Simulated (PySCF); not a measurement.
Geometry relaxation, with input and output: BSiNH$_{6}$S

BSiNH$_{6}$S, computed with PBE0-D3(BJ)/def2-SVP geometry optimisation, gas phase (PySCF 2.14.0).

It belongs to a series of runs on one base structure; here: H on B replaced by SSiH3.

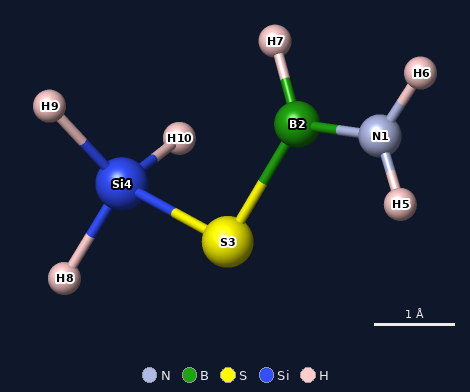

**Figure 1.** The structure as given in the input (ball-and-stick view, seen at a tilt; atoms are numbered from 1 in the order of the input).

Input
```
{"job": {"xc": "PBE0", "basis": "def2-SVP", "d3": "d3bj", "grid": 1, "shake": 0.01, "kind": "geom"}, "charge": 0, "multiplicity": 1}
N      2.348440    -0.079770    -0.235710
B      0.963310     0.188930    -0.256100
S     -0.119020    -0.810180     0.797020
Si    -2.030450    -0.104360     0.323450
H      2.739920    -0.774900     0.325330
H      2.997420     0.456560    -0.790590
H      0.531730     1.031070    -0.936210
H     -2.896690    -0.892430     1.195610
H     -2.152450     1.327010     0.631740
H     -2.331770    -0.362860    -1.075580
```

The first line tells a small driver script what to run in PySCF; the rest is the geometry in Å.

Machine: 1 CPU thread, shared host.

Launch command:
```bash
OMP_NUM_THREADS=1 python <driver script> task.json out
```

What the program printed
```
step   0  E = -770.34471474  max force = 0.032761
step   1  E = -770.34957906  max force = 0.008973
step   2  E = -770.35001214  max force = 0.002235
step   3  E = -770.35010105  max force = 0.001548
step   4  E = -770.35013594  max force = 0.001508
step   5  E = -770.35015740  max force = 0.000571
step   6  E = -770.35016004  max force = 0.000251
optimisation converged
```

Trajectory as extended XYZ (Å, eV, eV/Å), 7 frames, from step=0 to step=6
```
10
Properties=species:S:1:pos:R:3:forces:R:3 step=0 energy=-20962.14740
N     2.3484   -0.0798   -0.2357   -1.6847   1.5313  -1.0636
B     0.9633    0.1889   -0.2561    1.2239  -0.7891   0.4708
S    -0.1190   -0.8102    0.7970    0.8146  -0.5918   0.5068
Si   -2.0305   -0.1044    0.3235   -0.0174   0.2197   0.1280
H     2.7399   -0.7749    0.3253    0.8713  -1.3424   1.0570
H     2.9974    0.4566   -0.7906    0.1137  -0.0005  -0.0232
H     0.5317    1.0311   -0.9362   -0.3687   0.8221  -0.6740
H    -2.8967   -0.8924    1.1956   -0.5167  -0.2534   0.2952
H    -2.1524    1.3270    0.6317   -0.1479   0.4542   0.0283
H    -2.3318   -0.3629   -1.0756   -0.2881  -0.0501  -0.7254
10
Properties=species:S:1:pos:R:3:forces:R:3 step=1 energy=-20962.27977
N     2.3640    0.0895   -0.0775    0.2912  -0.4614   0.1871
B     0.9865    0.1624   -0.2427   -0.1113   0.3327   0.0432
S    -0.0776   -0.9476    0.7444   -0.1133  -0.0430  -0.0248
Si   -2.0311   -0.2118    0.2229    0.0061  -0.0264  -0.0060
H     2.8057   -0.6142    0.5168   -0.1231   0.3306  -0.2033
H     3.0185    0.6778   -0.5756   -0.0585  -0.0099  -0.0212
H     0.5186    1.0020   -0.9829   -0.0063  -0.1132   0.0247
H    -2.9922   -0.9793    1.0673    0.0149  -0.0104   0.0015
H    -2.1773    1.2432    0.5235    0.0404   0.0023  -0.0043
H    -2.3673   -0.4405   -1.2150    0.0599  -0.0012   0.0033
10
Properties=species:S:1:pos:R:3:forces:R:3 step=2 energy=-20962.29155
N     2.3592    0.0756   -0.0882    0.0808  -0.0870   0.0367
B     0.9739    0.1790   -0.1750   -0.0208  -0.0293  -0.1150
S    -0.0934   -0.9358    0.8055    0.0462   0.0023   0.0654
Si   -2.0265   -0.2098    0.2184    0.0058   0.0067  -0.0068
H     2.8510   -0.5982    0.4877   -0.1028   0.0284   0.0053
H     2.9763    0.6506   -0.6447   -0.0235   0.0527  -0.0159
H     0.4896    0.9942   -0.9262   -0.0054   0.0260   0.0386
H    -3.0156   -0.9798    1.0271   -0.0014   0.0003  -0.0069
H    -2.1745    1.2469    0.5094    0.0033  -0.0006  -0.0012
H    -2.2922   -0.4412   -1.2328    0.0177   0.0003  -0.0002
10
Properties=species:S:1:pos:R:3:forces:R:3 step=3 energy=-20962.29397
N     2.3484    0.0699   -0.0952    0.0018   0.0577  -0.0796
B     0.9648    0.1898   -0.1807    0.0253  -0.0722  -0.0145
S    -0.0823   -0.9239    0.8215   -0.0243   0.0117   0.0399
Si   -2.0145   -0.2114    0.2205   -0.0016  -0.0036  -0.0016
H     2.8175   -0.6084    0.4898    0.0152  -0.0295   0.0370
H     2.9738    0.6411   -0.6470    0.0003   0.0157   0.0139
H     0.4756    1.0114   -0.9204    0.0010   0.0146   0.0135
H    -3.0074   -0.9848    1.0210   -0.0112   0.0049  -0.0075
H    -2.1689    1.2458    0.5051   -0.0071  -0.0007   0.0012
H    -2.2594   -0.4480   -1.2333    0.0007   0.0015  -0.0023
10
Properties=species:S:1:pos:R:3:forces:R:3 step=4 energy=-20962.29492
N     2.3485    0.0691   -0.1055   -0.0770  -0.0160  -0.0235
B     0.9627    0.1732   -0.1736   -0.0053   0.0596  -0.0014
S    -0.0866   -0.9241    0.8461    0.0436  -0.0119   0.0175
Si   -2.0105   -0.2098    0.2206   -0.0017   0.0072  -0.0178
H     2.8225   -0.6040    0.4809    0.0776  -0.0258   0.0251
H     2.9629    0.6536   -0.6562   -0.0062  -0.0147   0.0247
H     0.4642    1.0006   -0.9002   -0.0133   0.0020  -0.0270
H    -3.0191   -0.9772    1.0068   -0.0037   0.0010  -0.0012
H    -2.1642    1.2488    0.4985   -0.0086  -0.0013   0.0043
H    -2.2326   -0.4487   -1.2363   -0.0054   0.0001  -0.0008
10
Properties=species:S:1:pos:R:3:forces:R:3 step=5 energy=-20962.29550
N     2.3472    0.0649   -0.1049   -0.0123  -0.0004  -0.0266
B     0.9619    0.1763   -0.1732    0.0017   0.0063   0.0294
S    -0.0853   -0.9171    0.8530    0.0073   0.0011   0.0031
Si   -2.0103   -0.2093    0.2207   -0.0012  -0.0007  -0.0083
H     2.8300   -0.6046    0.4806   -0.0007  -0.0037   0.0090
H     2.9599    0.6499   -0.6563    0.0087   0.0029   0.0028
H     0.4642    1.0015   -0.9037    0.0024  -0.0055  -0.0122
H    -3.0199   -0.9806    1.0021   -0.0016  -0.0003   0.0001
H    -2.1723    1.2481    0.5000   -0.0038   0.0001   0.0028
H    -2.2277   -0.4475   -1.2371   -0.0005   0.0002   0.0000
10
Properties=species:S:1:pos:R:3:forces:R:3 step=6 energy=-20962.29558
N     2.3472    0.0635   -0.1065    0.0018  -0.0023  -0.0031
B     0.9622    0.1803   -0.1703   -0.0010  -0.0129  -0.0030
S    -0.0843   -0.9089    0.8611   -0.0049   0.0091   0.0016
Si   -2.0101   -0.2089    0.2209   -0.0011  -0.0016  -0.0013
H     2.8279   -0.6047    0.4827   -0.0037   0.0080  -0.0014
H     2.9617    0.6445   -0.6600    0.0042   0.0006   0.0029
H     0.4649    1.0002   -0.9075    0.0025  -0.0003   0.0024
H    -3.0200   -0.9863    0.9960    0.0008  -0.0008   0.0004
H    -2.1814    1.2470    0.5030   -0.0011   0.0000   0.0009
H    -2.2203   -0.4452   -1.2383    0.0024   0.0001   0.0006
```

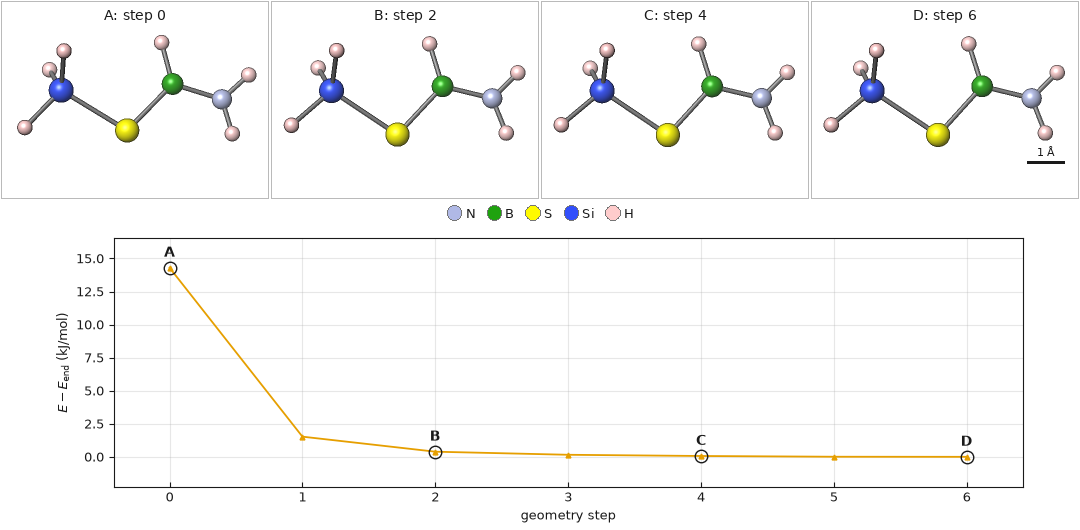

**Figure 2.** Frames of the relaxation (ball-and-stick view, seen at a tilt) above the curves, on which the letters mark them (steps are counted from 0).

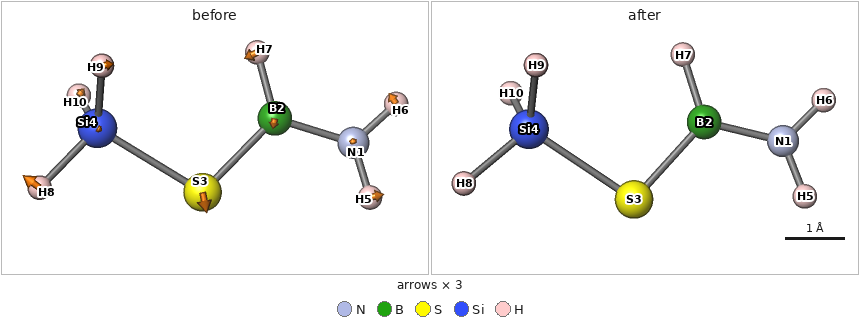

**Figure 3.** Before (left) and after (right) the relaxation, at one scale (ball-and-stick view, seen at a tilt). The orange arrows give the displacements, magnified 3 times. The largest moves after the best rigid fit, 0.12 Å, are those of S3 and H8. Largest moves by element: S 0.12 Å, H 0.12 Å, B 0.06 Å, N 0.03 Å, Si 0.03 Å. Among the contacts that change: S3–Si4 2.092 → 2.147 Å, B2–H7 1.165 → 1.209 Å, Si4–H10 1.454 → 1.493 Å, N1–H5 0.975 → 1.012 Å. Among the angles that change: B2–S3–Si4 103.2° → 98.7°, S3–Si4–H8 103.0° → 106.4°. After 6 geometry steps the energy has fallen by 14.3 kJ/mol. Largest force component: 1.7 eV/Å at the start, 0.013 eV/Å at the end. (Atoms are counted from 1 in the order of the input.)

Summary

```tsv
quantity	value
outcome	converged
total energy	−770.350160 hartree
dipole moment	2.18 D
point group	C1
wall time	20 s
peak memory	0.39 GiB
```

Hardware: one thread of Arm Neoverse V1. The machine was shared with other jobs.
